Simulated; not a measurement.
# ZrS: single-point calculation

- system: ZrS (Fm-3m, 2 atoms in the cell)
- method: DFT, PBE, plane waves, PAW, spin-orbit coupling

The structure was built on a prototype by a generator; it need not be a known phase.

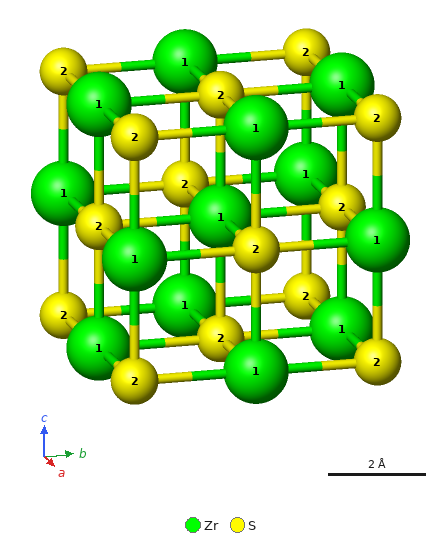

Fig. 1: The structure (ball-and-stick view of the cell 4 times as large as that of the calculation, set on its symmetry axes, seen slightly off an axis; atoms are numbered from 1 in the order of the input). An atom can appear more than once, as a periodic image.

Input file
```yaml
crystal:
  lattice:
    - [0.0, 2.614072776, 2.614072776]
    - [2.614072776, 0.0, 2.614072776]
    - [2.614072776, 2.614072776, 0.0]
  atoms:
    - { symbol: Zr, position: [0.5, 0.5, 0.5] }
    - { symbol: S, position: [0.0, 0.0, 0.0] }
basis:
  ecutwfc: 420
  ecutrho_ratio: 4
kpoints:
  mp_grid: { grid: [12, 12, 12] }
hamiltonian:
  xc: pbe
scf:
  occupations: { method: fermi_dirac, width: 0.3 }
  n_extra_bands: 0
  max_iter: 100
output:
  forces: true
  stress: true
magnetization:
  noncollinear: true
  spin_orbit: true
```

Launch command:
```bash
dft run input.yaml --threads 4 --pin off --max-ram 7168MiB --backend cpu --events-out ev --progress --plain --runs-dir out
```

Log
```
Error: inconsistent input (scf.n_extra_bands, scf.occupations.method): n_bands = 18 leaves no empty band above the 18 bands that the deck's 18 electrons occupy (under non-collinear spin a band holds one electron), and the occupations search for the Fermi level (a smearing at a finite width, or tetrahedra): a level found among occupied bands alone can fill a metal as an insulator; raise scf.n_extra_bands until at least 19 bands are solved (omitted, it auto-derives to 28) (see scf.n_extra_bands in the input reference)
```

Outcome

- outcome: refused by the program
- space group (tolerance 0.01 Å): Fm-3m (225)
- hardware: 4 threads of Arm Neoverse V2, 24 GiB of memory available, shared host

This input holds a deliberate fault: too few bands (`scf.n_extra_bands` and `scf.occupations`). Smearing needs empty bands above the Fermi level. The program refused the input: “inconsistent input (scf.n_extra_bands, scf.occupations.method): n_bands = 18 leaves no empty band above the 18 bands that the deck's 18 electrons occupy (under non-collinear spin a band holds one electron), and the occupations search for the Fermi level (a smearing at a finite width, or tetrahedra): a level found among occupied bands alone can fill a metal as an insulator …”

Timing: the run behind this (2 atoms in its input) lasted 0.09 s of wall time on 4 threads of Arm Neoverse V2. The machine was shared, and the program was a development build.
